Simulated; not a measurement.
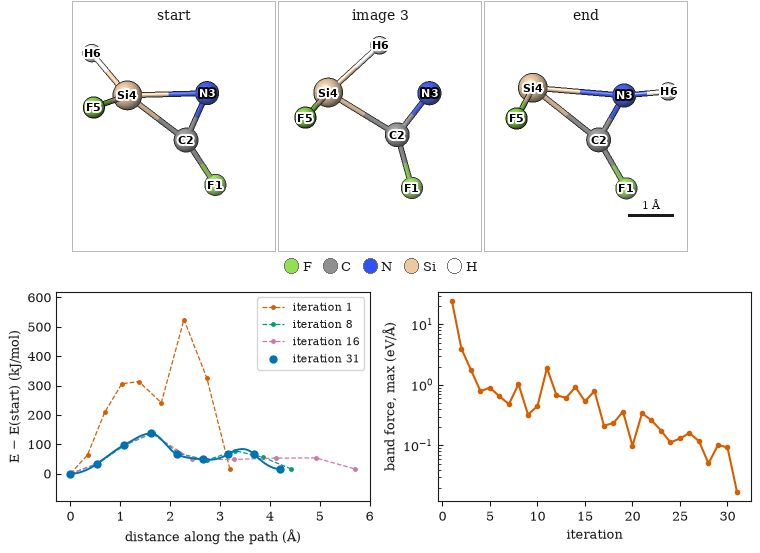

NEB run on CHF2NSi. Images are numbered from 0 (start) to 8 (end). The plot follows the band through its iterations. Style: ball-and-stick. Shown from a free direction.

Theory: RKS PBE-D4/6-31G*. Set-up: 7 movable images; climbing image; force threshold 0.03 eV/Å; iteration limit 60; starting path through a guess of the saddle point.

How did the profile develop, and is the result final?

The run is converged, with reservations. The band converged in 31 iterations. The largest component of the band force went from 24 to 0.017 eV/Å. The climbing image converged on the top of the path. Its curvatures weren't checked. The first iteration put the highest image at 525.0 kJ/mol. Forward barrier 137.4 kJ/mol, backward barrier 121.5 kJ/mol, with image 3 at the top; the reaction energy is +15.9 kJ/mol. The profile has 2 maxima (images 3, 6) with a dip at image 5 (+48.8 kJ/mol), so the process runs in steps.

Cost: 4.8 min on 1 thread of Intel(R) Xeon(R) Platinum 8488C (Sapphire Rapids), with other jobs on the host, peak memory 0.17 GiB.
